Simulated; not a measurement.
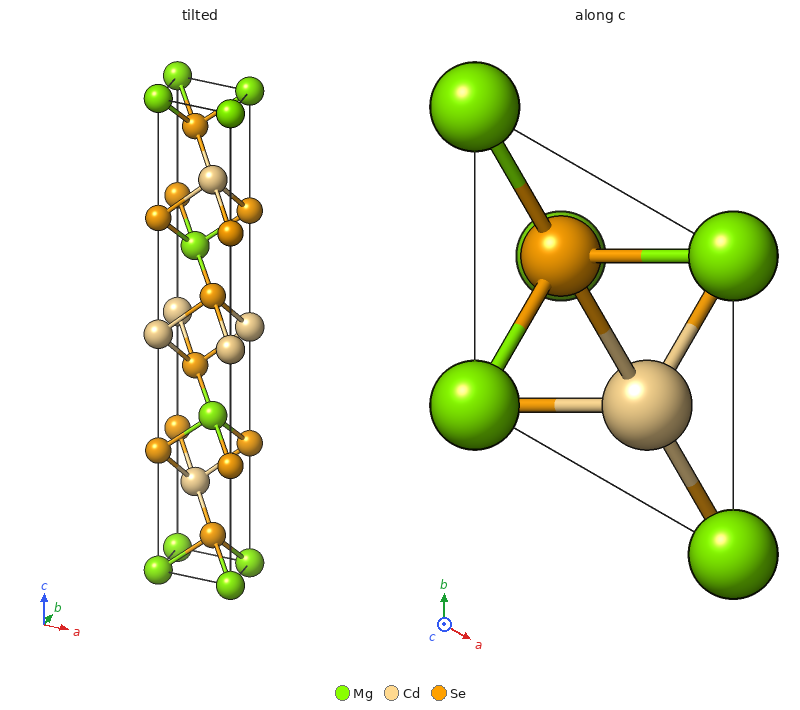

The figure gives a ball-and-stick picture of the atoms, viewed slightly off an axis and along the c axis. One conventional unit cell is framed, with atoms on its boundary repeated.

MgCdSe$_{2}$, α-NaFeO₂ type, space group R-3m (No. 166), a = 3.887 Å, b = 3.887 Å, c = 19.582 Å, α = 90.00°, β = 90.00°, γ = 120.00°. Origin of the cell: a structure type filled with these elements by a generator (whether the compound takes this form wasn't checked). The cell was then strained or its atoms displaced on purpose. An electronic-structure calculation with the program was run on it.

This one geometry was computed with an electronic-structure code (DFT, plane waves, PAW) at three levels of theory: PBE, r2SCAN and HSE06. It was relaxed with r2SCAN and then strained.

> Which level gives the highest pressure at this volume, and what does that say about its equilibrium volume?

Highest: PBE (3.0 GPa), which points to the largest equilibrium volume. Lowest, with the smallest volume: r2SCAN (1.5 GPa) and HSE06 (1.3 GPa). Levels within 0.5 GPa of each other can't be told apart.

> How does the band gap change with the level of theory?

PBE: a gap of 0.54 eV, indirect; r2SCAN: a gap of 1.08 eV, indirect; HSE06: a gap of 1.38 eV, indirect.

> Collect the results in a table.

| level | cutoff (eV) | k-mesh of the run's cell | gap (eV) | pressure (GPa) |
| --- | --- | --- | --- | --- |
| PBE | 420 | 8×8×8 | 0.54 | 3.0 |
| r2SCAN | 500 | 8×8×8 | 1.08 | 1.5 |
| HSE06 | 420 | 6×6×6 | 1.38 | 1.3 |

Gaps are taken on the k-mesh, the band path or extra points of each run.

Wall times with 4 atoms in the input: PBE single point, 1.2 s; r2SCAN single point, 2.5 s; HSE06 single point, 74 s. They ran on 4 threads (processor not recorded). Launch command: `dft run input.yaml --threads 4 --pin off --max-ram 3686MiB --backend cpu --events-out ev --progress --plain --runs-dir out`. This isn't a like-for-like benchmark. The program was a development build.
